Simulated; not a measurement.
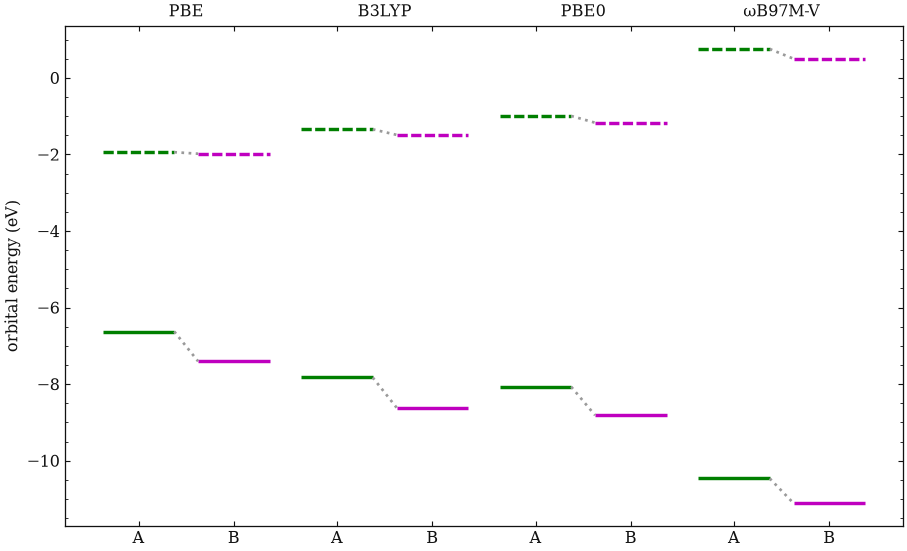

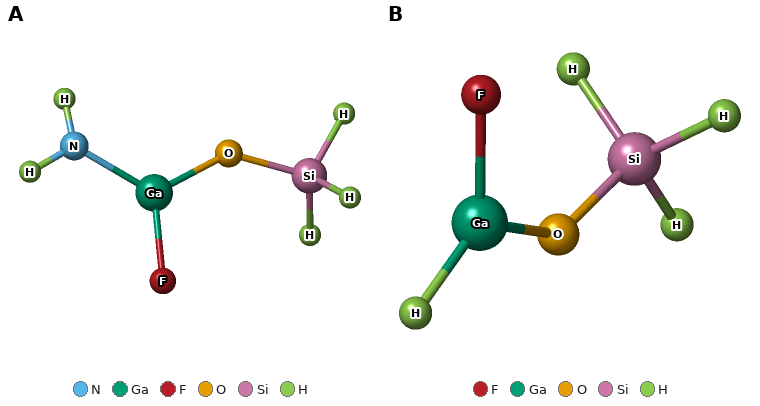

One change: A, GaSiNH₅OF (SMILES [NH2][Ga]([F])[O][SiH3]), becomes B, GaSiH₄OF (SMILES [F][GaH][O][SiH3]). NH₂ on Ga is replaced by H. HOMO (solid) and LUMO (dashed) computed in def2-TZVPP at PBE0-D4/def2-TZVP geometries, both minima by their frequencies, gas phase. Empty levels above zero depend strongly on the basis.

**What does the change do to HOMO and LUMO?**

PBE: the HOMO falls by 0.78 eV, the LUMO falls by 0.04 eV, and the separation goes from 4.68 to 5.42 eV. B3LYP: the HOMO falls by 0.79 eV, the LUMO falls by 0.14 eV, and the separation goes from 6.48 to 7.13 eV. PBE0: the HOMO falls by 0.74 eV, the LUMO falls by 0.18 eV, and the separation goes from 7.07 to 7.64 eV. ωB97M-V: the HOMO falls by 0.65 eV, the LUMO falls by 0.26 eV, and the separation goes from 11.22 to 11.61 eV.

**Do the functionals agree on the effect?**

They agree on the direction for both levels; the HOMO shift lies between −0.79 and −0.65 eV and the LUMO shift between −0.26 and −0.04 eV, while the separations themselves differ by up to 6.5 eV between functionals.

Note: one conformer of each flexible molecule.
